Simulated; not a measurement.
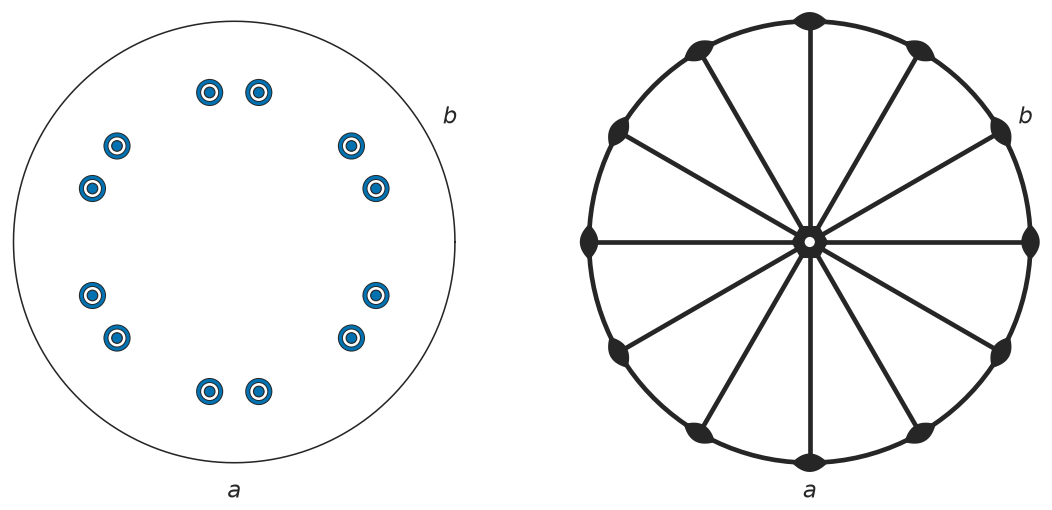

Stereographic projection: filled dots lie in the upper hemisphere, open rings in the lower; heavy lines are mirror planes (a heavy rim: a mirror in the plane of the page); lens, triangle, square and hexagon are 2-, 3-, 4- and 6-fold axes, a lens in an open square is −4, a triangle in an open hexagon −6; thin dashed diameters join the ends of axes that lie in the page; a small open circle marks inversion. The c axis points at the viewer. Left: one general form; right: the symmetry elements. Computed from the symmetry operations of a computed or model structure of composition ThSb, which need not be its known form.

> Identify the point group and its elements.

6/mmm (D6h), order 24, hexagonal system: one sixfold axis, six twofold axes, seven mirror planes, an inversion centre.

> Which physical properties does it allow?

It is centrosymmetric, so neither piezoelectric nor pyroelectric; it is not chiral.

Run time: the PBEsol fixed-volume relaxation behind this (4 atoms in its input) took 29 s of wall time on 4 threads (processor not recorded). The program was a development build.
